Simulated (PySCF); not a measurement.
**Run report: C$_{3}$H$_{5}$B, geometry relaxation**

The run: geometry relaxation of C$_{3}$H$_{5}$B, SMILES BCC#C. Method and program: PBE0-D3(BJ)/def2-SVP geometry optimisation, gas phase (PySCF 2.14.0).

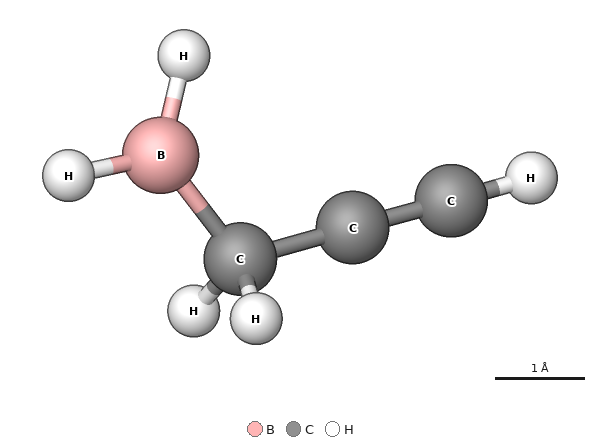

Figure 1. The input geometry (ball-and-stick view, seen at a tilt).

The input:
```
{"job": {"xc": "PBE0", "basis": "def2-SVP", "d3": "d3bj", "grid": 1, "shake": 0.01, "kind": "geom"}, "charge": 0, "multiplicity": 1}
B     -1.288700     0.752340     0.106880
C     -0.429760    -0.521990    -0.000310
C      0.988090    -0.321360    -0.072660
C      2.226020    -0.154170    -0.119260
H     -0.842970     1.839140     0.023280
H     -2.468180     0.652000     0.232220
H     -0.634670    -1.193700     0.837940
H     -0.720720    -1.062870    -0.900290
H      3.228690    -0.006540    -0.141520
```

The first line tells a small driver script what to run in PySCF; the rest is the geometry in Å.

Run on 1 CPU thread, shared host.

Launched with:
```bash
OMP_NUM_THREADS=1 python <driver script> task.json out
```

Log:
```
step   0  E = -141.78121685  max force = 0.129488
step   1  E = -141.78793004  max force = 0.013164
step   2  E = -141.78910484  max force = 0.006694
step   3  E = -141.78981796  max force = 0.003377
step   4  E = -141.78992753  max force = 0.001395
step   5  E = -141.78996312  max force = 0.001182
step   6  E = -141.78997256  max force = 0.000556
step   7  E = -141.78997437  max force = 0.000121
optimisation converged
```

Trajectory as extended XYZ (Å, eV, eV/Å), 8 frames, from step=0 to step=7:
```
9
Properties=species:S:1:pos:R:3:forces:R:3 step=0 energy=-3858.06342
B    -1.2887    0.7523    0.1069   -0.5458   0.0196  -0.0842
C    -0.4298   -0.5220   -0.0003    0.5965  -0.0006   0.1553
C     0.9881   -0.3214   -0.0727    4.7606   0.6441  -0.1159
C     2.2260   -0.1542   -0.1193   -6.6586  -0.8964   0.2361
H    -0.8430    1.8391    0.0233    0.4002   0.6434  -0.0204
H    -2.4682    0.6520    0.2322   -0.4825  -0.1427   0.1014
H    -0.6347   -1.1937    0.8379   -0.3946  -0.3236   0.2473
H    -0.7207   -1.0629   -0.9003   -0.5590  -0.3617  -0.4217
H     3.2287   -0.0065   -0.1415    2.8832   0.4179  -0.0979
9
Properties=species:S:1:pos:R:3:forces:R:3 step=1 energy=-3858.24610
B    -1.2738    0.7006    0.1077   -0.0748  -0.0361  -0.0846
C    -0.4148   -0.6081    0.0034    0.3102  -0.0041   0.0202
C     1.0191   -0.3823   -0.0634    0.3694   0.6769  -0.0647
C     2.1615    0.0309   -0.1268    0.0347  -0.5229   0.1023
H    -0.7731    1.7898    0.0238    0.0748   0.0954   0.0126
H    -2.4688    0.6214    0.2360   -0.1251  -0.0992   0.0440
H    -0.6599   -1.2826    0.8427   -0.1641  -0.0819  -0.0199
H    -0.7503   -1.1427   -0.9063   -0.1751  -0.0703   0.0292
H     3.2178    0.2560   -0.1506   -0.2500   0.0423  -0.0391
9
Properties=species:S:1:pos:R:3:forces:R:3 step=2 energy=-3858.27806
B    -1.2967    0.7056    0.1012   -0.0642  -0.0312   0.0107
C    -0.3993   -0.5789    0.0022    0.2523   0.0395   0.0186
C     1.0388   -0.3495   -0.0624   -0.2285   0.3314  -0.0435
C     2.1966    0.0032   -0.1226    0.1544  -0.3442   0.0606
H    -0.8371    1.8184    0.0262    0.0276  -0.0046  -0.0074
H    -2.4911    0.5700    0.2400    0.0008  -0.0454  -0.0056
H    -0.6581   -1.2591    0.8357   -0.0460  -0.0149  -0.0084
H    -0.7487   -1.1245   -0.8981   -0.0470  -0.0203   0.0011
H     3.2533    0.1978   -0.1556   -0.0494   0.0895  -0.0260
9
Properties=species:S:1:pos:R:3:forces:R:3 step=3 energy=-3858.29747
B    -1.3291    0.7080    0.1006    0.0034   0.0097   0.0103
C    -0.3806   -0.5360    0.0035   -0.0165  -0.0389   0.0241
C     1.0529   -0.3015   -0.0611   -0.1601   0.0956  -0.0237
C     2.2340   -0.0403   -0.1167   -0.0121  -0.1737   0.0172
H    -0.9127    1.8399    0.0273   -0.0351  -0.0276   0.0007
H    -2.5164    0.5048    0.2362    0.0519   0.0197  -0.0168
H    -0.6452   -1.2257    0.8293    0.0511   0.0142   0.0176
H    -0.7367   -1.0933   -0.8894    0.0415   0.0211  -0.0233
H     3.2916    0.1272   -0.1631    0.0759   0.0799  -0.0061
9
Properties=species:S:1:pos:R:3:forces:R:3 step=4 energy=-3858.30045
B    -1.3365    0.7105    0.1005   -0.0154  -0.0149   0.0088
C    -0.3761   -0.5236    0.0052   -0.0655  -0.0360   0.0126
C     1.0545   -0.2889   -0.0615   -0.0484   0.0365  -0.0101
C     2.2425   -0.0615   -0.1152    0.0279  -0.0717  -0.0008
H    -0.9466    1.8510    0.0289    0.0057  -0.0233  -0.0021
H    -2.5186    0.4854    0.2313    0.0054   0.0240  -0.0073
H    -0.6341   -1.2162    0.8310    0.0342   0.0209   0.0080
H    -0.7281   -1.0822   -0.8889    0.0273   0.0218  -0.0108
H     3.3008    0.1084   -0.1649    0.0286   0.0428   0.0018
9
Properties=species:S:1:pos:R:3:forces:R:3 step=5 energy=-3858.30142
B    -1.3423    0.7078    0.1015    0.0371   0.0049  -0.0057
C    -0.3771   -0.5221    0.0066   -0.0608  -0.0494   0.0053
C     1.0527   -0.2838   -0.0622    0.0165   0.0184   0.0019
C     2.2436   -0.0696   -0.1148    0.0148  -0.0107  -0.0063
H    -0.9434    1.8441    0.0284   -0.0170   0.0149   0.0016
H    -2.5252    0.4885    0.2281    0.0006   0.0078  -0.0002
H    -0.6272   -1.2154    0.8336    0.0112   0.0021  -0.0017
H    -0.7242   -1.0791   -0.8902    0.0077   0.0025   0.0010
H     3.3009    0.1127   -0.1646   -0.0102   0.0095   0.0040
9
Properties=species:S:1:pos:R:3:forces:R:3 step=6 energy=-3858.30168
B    -1.3392    0.7079    0.1010    0.0057  -0.0009  -0.0010
C    -0.3788   -0.5261    0.0067   -0.0075  -0.0136  -0.0030
C     1.0514   -0.2864   -0.0625    0.0286   0.0133   0.0023
C     2.2421   -0.0696   -0.1149   -0.0078  -0.0049  -0.0028
H    -0.9417    1.8449    0.0282    0.0025   0.0036  -0.0008
H    -2.5226    0.4927    0.2275   -0.0073   0.0016   0.0014
H    -0.6269   -1.2185    0.8347   -0.0021   0.0003  -0.0018
H    -0.7247   -1.0820   -0.8909   -0.0016  -0.0012   0.0036
H     3.2982    0.1202   -0.1633   -0.0105   0.0017   0.0020
9
Properties=species:S:1:pos:R:3:forces:R:3 step=7 energy=-3858.30173
B    -1.3379    0.7072    0.1007   -0.0004   0.0008   0.0000
C    -0.3795   -0.5286    0.0065    0.0045  -0.0019  -0.0030
C     1.0509   -0.2874   -0.0625   -0.0038   0.0030   0.0023
C     2.2408   -0.0677   -0.1148    0.0062  -0.0007  -0.0015
H    -0.9375    1.8433    0.0274    0.0009   0.0001  -0.0008
H    -2.5221    0.4956    0.2277   -0.0018  -0.0002   0.0005
H    -0.6275   -1.2205    0.8348   -0.0023  -0.0004  -0.0002
H    -0.7254   -1.0845   -0.8909   -0.0010  -0.0016   0.0020
H     3.2961    0.1256   -0.1623   -0.0024   0.0010   0.0006
```

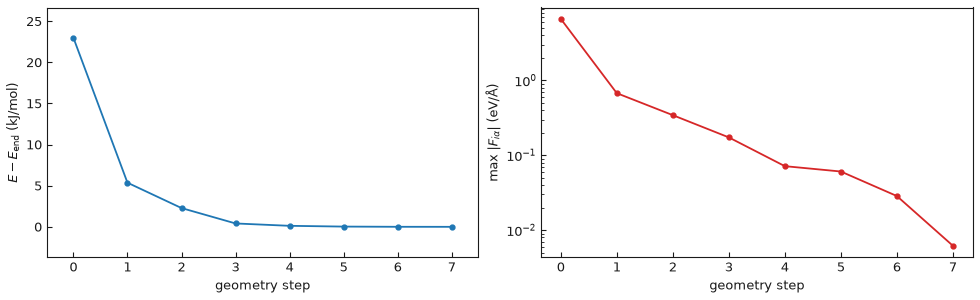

Figure 2. Progress of the relaxation, step by step (steps are counted from 0).

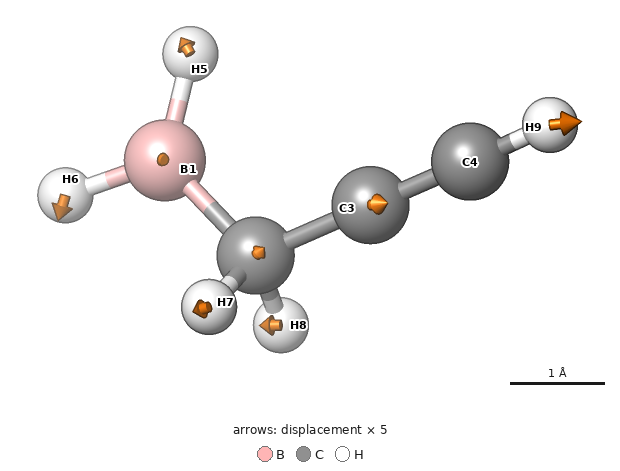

Figure 3. The starting structure with the displacements as orange arrows, magnified 5 times (ball-and-stick view, seen at a tilt). The two geometries are laid on each other by the best rigid fit. H9 moves most after the best rigid fit: 0.073 Å. By element the largest moves are H 0.073 Å, C 0.052 Å, B 0.022 Å. Among the contacts that change: C4–H9 1.014 → 1.074 Å, C3–C4 1.250 → 1.211 Å, B1–H5 1.178 → 1.207 Å, B1–C2 1.541 → 1.567 Å. Among the angles that change: B1–C2–H8 108.6° → 104.6°, C3–C2–H8 107.0° → 110.6°, H7–C2–H8 106.2° → 102.8°. The energy falls by 23.0 kJ/mol in 7 geometry steps. Largest force component: 6.7 eV/Å at the start, 0.0062 eV/Å at the end. (Atoms are counted from 1 in the order of the input.)

Results in brief:

```tsv
quantity	value
outcome	converged
total energy	−141.789974 hartree
dipole moment	0.81 D
point group	C1
wall time	24 s
peak memory	0.34 GiB
```

Hardware used: one thread of Arm Neoverse N1. The machine was shared with other jobs.
